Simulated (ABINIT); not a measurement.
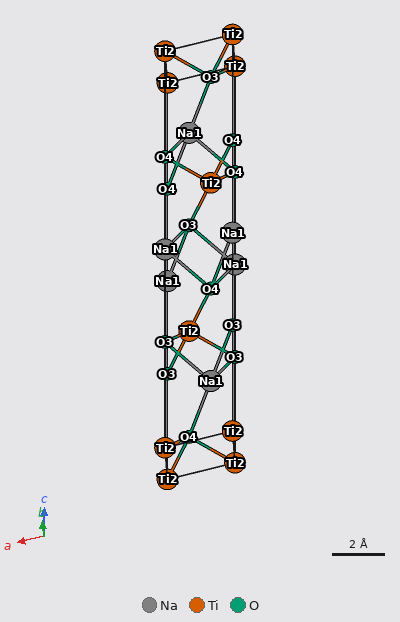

Fig. 1: The input geometry (ball-and-stick view of the cell 3 times as large as that of the calculation, set on its symmetry axes, seen at an oblique angle; atoms are numbered from 1 in the order of the input). An atom can appear more than once, as a periodic image.

# Run report: NaTiO2, positron calculation (part 1 of 2)

NaTiO2 (4 atoms in the cell), computed with Kohn-Sham DFT of a periodic cell, LDA, JTH PAW LDA v2.0, no spin polarisation (ABINIT 10.8.3).

The structure was built on a prototype by a generator; it need not be a known phase.

The input
```
ndtset 2

pp_dirpath "./"
pseudos "Na.LDA_PW-JTH.xml, Ti.LDA_PW-JTH.xml, O.LDA_PW-JTH.xml"

structure "poscar:POSCAR"
natom 4

ecut 40.0
pawecutdg 62.0

ixc 7

nstep 80

iomode 3
prteig 0
prtebands 0
prtwf 0

kptopt1 1
ngkpt1 7 7 7
nshiftk1 1
shiftk1 0.0 0.0 0.0
nband1 21
occopt1 3
tsmear1 0.05 eV
tolvrs1 1.0e-10
prtden1 1

positron2 1
ixcpositron2 11
getden2 1
kptopt2 0
nkpt2 1
kpt2 0.0 0.0 0.0
nband2 1
occopt2 2
occ2 1.0
posocc2 1.0
toldfe2 1.0e-7
nline2 10
nnsclo2 2
optforces2 0
optstress2 0
prtden2 0
```

File POSCAR
```
NaTiO2
1.0
    1.5295050700      0.8830601600      5.5526870600
   -1.5295050700      0.8830601600      5.5526870600
    0.0000000000     -1.7661203300      5.5526870600
Na Ti O
1 1 2
Direct
    0.5000000000      0.5000000000      0.5000000000  Na
    0.0000000000      0.0000000000      0.0000000000  Ti
    0.2667000000      0.2667000000      0.2667000000  O
    0.7333000000      0.7333000000      0.7333000000  O
```

Launch command:
```bash
abinit run.abi > log 2>&1
```

Log
```
.Version 10.8.3 of ABINIT
 DATASET    1 : space group R-3 m (#166); Bravais hR (rhombohedral)
================================================================================
 Values of the parameters that define the memory need for DATASET  1.
     intxc =       0    ionmov =       0      iscf =      17    lmnmax =      18
     lnmax =       6     mgfft =      64  mpssoang =       3    mqgrid =    3001
     natom =       4  nloc_mem =       2    nspden =       1   nspinor =       1
    nsppol =       1      nsym =      12    n1xccc =       1    ntypat =       3
    occopt =       3   xclevel =       1
       mpw =        3693          nfft =      262144          nkpt =          44
 PAW method is used; the additional fine FFT grid is defined by:
   mgfftf=        80    nfftf =    512000
================================================================================
================================================================================

 DATASET    2 : space group R-3 m (#166); Bravais hR (rhombohedral)
================================================================================
 Values of the parameters that define the memory need for DATASET  2.
     intxc =       0    ionmov =       0      iscf =      17    lmnmax =      18
     lnmax =       6     mgfft =      64  mpssoang =       3    mqgrid =    3001
     natom =       4  nloc_mem =       2    nspden =       1   nspinor =       1
    nsppol =       1      nsym =      12    n1xccc =       1    ntypat =       3
    occopt =       2   xclevel =       1
       mpw =        1860          nfft =      262144          nkpt =           1
 PAW method is used; the additional fine FFT grid is defined by:
   mgfftf=        80    nfftf =    512000
================================================================================
================================================================================

--------------------------------------------------------------------------------
------------- Echo of variables that govern the present computation ------------
--------------------------------------------------------------------------------
 -outvars: echo values of preprocessed input variables --------
            acell      1.0000000000E+00  1.0000000000E+00  1.0000000000E+00 Bohr
              amu      2.29897680E+01  4.78800000E+01  1.59994000E+01
             ecut      4.00000000E+01 Hartree
           getden1          0
           getden2          1
              ixc           7
      ixcpositron1          1
      ixcpositron2         11
           jdtset        1    2
           kptopt1          1
           kptopt2          0
         kptrlatt        7    0    0      0    7    0      0    0    7
          kptrlen1     4.04648396E+01
          kptrlen2     3.00000000E+01
            natom           4
            nband1         21
            nband2          1
           ndtset           2
            ngfft          64      64      64
          ngfftdg          80      80      80
             nkpt1         44
             nkpt2          1
            nline1          4
            nline2         10
           nnsclo1          0
           nnsclo2          2
            nstep          80
             nsym          12
           ntypat           3
           occopt1          3
           occopt2          2
        optforces1          2
        optforces2          0
        optstress1          1
        optstress2          0
        pawecutdg      6.20000000E+01 Hartree
         positron1          0
         positron2          1
           prtden1          1
           prtden2          0
        prtebands           0
           prteig           0
            prtwf           0
            rprim      2.8903456905E+00  1.6687418551E+00  1.0493057806E+01
                      -2.8903456905E+00  1.6687418551E+00  1.0493057806E+01
                       0.0000000000E+00 -3.3374837291E+00  1.0493057806E+01
           shiftk1     0.00000000E+00  0.00000000E+00  0.00000000E+00
           shiftk2     5.00000000E-01  5.00000000E-01  5.00000000E-01
          spgroup         166
           toldfe1     0.00000000E+00 Hartree
           toldfe2     1.00000000E-07 Hartree
           tolvrs1     1.00000000E-10
           tolvrs2     0.00000000E+00
           tsmear1     1.83746611E-03 Hartree
           tsmear2     1.00000000E-02 Hartree
            typat      1  2  3  3
           useylm           1
           xangst      0.0000000000E+00 -4.9999999551E-09  8.3290305900E+00
                       0.0000000000E+00  0.0000000000E+00  0.0000000000E+00
                       5.6876603401E-19 -2.6669999614E-09  4.4427049167E+00
                      -8.5473353284E-17 -7.3329999881E-09  1.2215356263E+01
            xcart      0.0000000000E+00 -9.4486305446E-09  1.5739586709E+01
                       0.0000000000E+00  0.0000000000E+00  0.0000000000E+00
                       1.0748120340E-18 -5.0398995048E-09  8.3954955508E+00
                      -1.6152122877E-16 -1.3857361659E-08  2.3083677868E+01
             xred      5.0000000000E-01  5.0000000000E-01  5.0000000000E-01
                       0.0000000000E+00  0.0000000000E+00  0.0000000000E+00
                       2.6670000000E-01  2.6670000000E-01  2.6670000000E-01
                       7.3330000000E-01  7.3330000000E-01  7.3330000000E-01
            znucl       11.00000   22.00000    8.00000

================================================================================

 chkinp: Checking input parameters for consistency, jdtset=   1.

 chkinp: Checking input parameters for consistency, jdtset=   2.

================================================================================
== DATASET  1 ==================================================================

--- !DatasetInfo
iteration_state: {dtset: 1, }
dimensions: {natom: 4, nkpt: 44, mband: 21, nsppol: 1, nspinor: 1, nspden: 1, mpw: 3693, }
cutoff_energies: {ecut:  40.0, pawecutdg:  62.0, }
electrons: {nelect:   3.30000000E+01, charge:   0.00000000E+00, occopt:   3.00000000E+00, tsmear:   1.83746611E-03, }
meta: {optdriver: 0, ionmov: 0, optcell: 0, iscf: 17, paral_kgb: 0, }
...

 Exchange-correlation functional for the present dataset will be:
  LDA: Perdew-Wang 92 LSD fit to Ceperley-Alder data - ixc=7
  J.P.Perdew and Y.Wang, PRB 45, 13244 (1992)

 Real(R)+Recip(G) space primitive vectors, cartesian coordinates (Bohr,Bohr^-1):
 R(1)=  2.8903457  1.6687419 10.4930578  G(1)=  0.1729897  0.0998756  0.0317670
 R(2)= -2.8903457  1.6687419 10.4930578  G(2)= -0.1729897  0.0998756  0.0317670
 R(3)=  0.0000000 -3.3374837 10.4930578  G(3)=  0.0000000 -0.1997513  0.0317670
 Unit cell volume ucvol=  3.0366327E+02 bohr^3
 Angles (23,13,12)=  3.04363387E+01  3.04363387E+01  3.04363387E+01 degrees

 Coarse grid specifications (used for wave-functions):

 getcut: wavevector=  0.0000  0.0000  0.0000  ngfft=  64  64  64
         ecut(hartree)=     40.000   => boxcut(ratio)=   2.04242

 Fine grid specifications (used for densities):

 getcut: wavevector=  0.0000  0.0000  0.0000  ngfft=  80  80  80
         ecut(hartree)=     62.000   => boxcut(ratio)=   2.05056

--- Pseudopotential description ------------------------------------------------
- pspini: atom type   1  psp file is ./Na.LDA_PW-JTH.xml
 Pseudopotential format is: paw10
 basis_size (lnmax)=  4 (lmn_size=  8), orbitals=   0   0   1   1
 Spheres core radius: rc_sph= 1.60198715
 Shapefunction is SIN type: shapef(r)=[sin(pi*r/rshp)/(pi*r/rshp)]**2
 Radius for shape functions =  1.40530451
 Compensation charge density is not taken into account in XC energy/potential

- pspini: atom type   2  psp file is ./Ti.LDA_PW-JTH.xml
 Pseudopotential format is: paw10
 basis_size (lnmax)=  6 (lmn_size= 18), orbitals=   0   0   1   1   2   2
 Spheres core radius: rc_sph= 2.30802695
 Shapefunction is BESSEL type: shapef(r,l)=aa(1,l)*jl(q(1,l)*r)+aa(2,l)*jl(q(2,l)*r)
 Radius for shape functions =  2.01037111
 Compensation charge density is not taken into account in XC energy/potential

- pspini: atom type   3  psp file is ./O.LDA_PW-JTH.xml
 Pseudopotential format is: paw10
 basis_size (lnmax)=  4 (lmn_size=  8), orbitals=   0   0   1   1
 Spheres core radius: rc_sph= 1.41465230
 Shapefunction is SIN type: shapef(r)=[sin(pi*r/rshp)/(pi*r/rshp)]**2
 Radius for shape functions =  1.20231231
 Compensation charge density is not taken into account in XC energy/potential

   1.69647795E+03                                ecore*ucvol(ha*bohr**3)
--------------------------------------------------------------------------------

================================================================================

--- !BeginCycle
iteration_state: {dtset: 1, }
solver: {iscf: 17, nstep: 80, nline: 4, wfoptalg: 10, }
tolerances: {tolvrs: 1.00E-10, }
...

     iter   Etot(hartree)      deltaE(h)  residm     nres2
 ETOT  1  -132.14948703267    -1.321E+02 2.016E+01 4.016E+02
 ETOT  2  -140.52095044214    -8.371E+00 6.405E-01 2.622E+03
 ETOT  3  -139.71715861815     8.038E-01 1.106E-01 1.022E+03
 ETOT  4  -139.52639780919     1.908E-01 1.219E-01 5.438E+02
 ETOT  5  -139.48101059243     4.539E-02 2.289E-02 4.694E+02
 ETOT  6  -139.28738591756     1.936E-01 2.859E-01 5.240E+01
 ETOT  7  -139.29982488339    -1.244E-02 4.258E-02 5.488E+01
 ETOT  8  -139.28188161822     1.794E-02 8.952E-02 7.844E+00
 ETOT  9  -139.28221166031    -3.300E-04 2.808E-02 1.589E+00
 ETOT 10  -139.28184390807     3.678E-04 2.706E-02 6.545E-02
 ETOT 11  -139.28194076706    -9.686E-05 2.707E-02 1.138E-01
 ETOT 12  -139.28188972611     5.104E-05 2.042E-02 1.497E-02
 ETOT 13  -139.28189067785    -9.517E-07 3.941E-02 2.088E-03
 ETOT 14  -139.28188978924     8.886E-07 9.226E-03 6.971E-05
 ETOT 15  -139.28188983289    -4.365E-08 3.369E-03 2.674E-05
 ETOT 16  -139.28188981832     1.457E-08 2.188E-03 5.023E-06
 ETOT 17  -139.28188981584     2.480E-09 2.632E-03 1.136E-06
 ETOT 18  -139.28188981557     2.663E-10 3.249E-03 5.103E-08
 ETOT 19  -139.28188981559    -2.041E-11 3.805E-03 7.421E-09
 ETOT 20  -139.28188981559     2.530E-12 3.511E-03 1.450E-09
 ETOT 21  -139.28188981559    -2.558E-12 4.124E-03 1.113E-10
 ETOT 22  -139.28188981559    -6.537E-13 3.356E-03 7.988E-11

 At SCF step   22       nres2   =  7.99E-11 < tolvrs=  1.00E-10 =>converged.

 Cartesian components of stress tensor (hartree/bohr^3)
  sigma(1 1)=  5.21084506E-04  sigma(3 2)=  1.13571431E-11
  sigma(2 2)=  5.21084530E-04  sigma(3 1)=  0.00000000E+00
  sigma(3 3)=  3.31215094E-04  sigma(2 1)=  0.00000000E+00

--- !ResultsGS
iteration_state: {dtset: 1, }
comment   : Summary of ground state results
lattice_vectors:
- [  2.8903457,   1.6687419,  10.4930578, ]
- [ -2.8903457,   1.6687419,  10.4930578, ]
- [  0.0000000,  -3.3374837,  10.4930578, ]
lattice_lengths: [  11.01104,   11.01104,   11.01104, ]
lattice_angles: [ 30.436,  30.436,  30.436, ] # degrees, (23, 13, 12)
lattice_volume:   3.0366327E+02
convergence: {deltae: -6.537E-13, res2:  7.988E-11, residm:  3.356E-03, diffor: null, }
etotal    :  -1.39281890E+02
entropy   :   0.00000000E+00
fermie    :   2.27964917E-01
cartesian_stress_tensor: # hartree/bohr^3
- [  5.21084506E-04,   0.00000000E+00,   0.00000000E+00, ]
- [  0.00000000E+00,   5.21084530E-04,   1.13571431E-11, ]
- [  0.00000000E+00,   1.13571431E-11,   3.31215094E-04, ]
pressure_GPa:  -1.3469E+01
xred      :
- [  5.0000E-01,   5.0000E-01,   5.0000E-01, Na]
- [  0.0000E+00,   0.0000E+00,   0.0000E+00, Ti]
- [  2.6670E-01,   2.6670E-01,   2.6670E-01,  O]
- [  7.3330E-01,   7.3330E-01,   7.3330E-01,  O]
cartesian_forces: # hartree/bohr
- [ -9.37778979E-21,  -0.00000000E+00,  -0.00000000E+00, ]
- [ -9.37778979E-21,  -0.00000000E+00,  -0.00000000E+00, ]
- [  2.09721967E-20,   7.22887104E-21,  -1.74190728E-04, ]
- [ -2.21661709E-21,  -7.22887104E-21,   1.74190728E-04, ]
force_length_stats: {min:   9.37778979E-21, max:   1.74190728E-04, mean:   8.70953641E-05, }
...

 Integrated electronic density in atomic spheres:
 ------------------------------------------------
 Atom  Sphere_radius  Integrated_density
    1        1.60199          7.62208663
    2        2.30803         10.25319345
    3        1.41465          4.52693938
    4        1.41465          4.52693938

================================================================================

 ----iterations are completed or convergence reached----

 Mean square residual over all n,k,spin=   61.781E-07; max=  33.563E-04
 reduced coordinates (array xred) for    4 atoms
       0.500000000000      0.500000000000      0.500000000000
       0.000000000000      0.000000000000      0.000000000000
       0.266700000000      0.266700000000      0.266700000000
       0.733300000000      0.733300000000      0.733300000000
 rms dE/dt=  1.2924E-03; max dE/dt=  1.8278E-03; dE/dt below (all hartree)
    1       0.000000000000      0.000000000000      0.000000000000
    2       0.000000000000      0.000000000000      0.000000000000
    3       0.001827793381      0.001827793381      0.001827793381
    4      -0.001827793381     -0.001827793381     -0.001827793381
```

The ABINIT run behind this (4 atoms in its input) took 4.5 min on one thread of AMD EPYC 9R45 (Zen 5). The host was shared, so the time is rough.
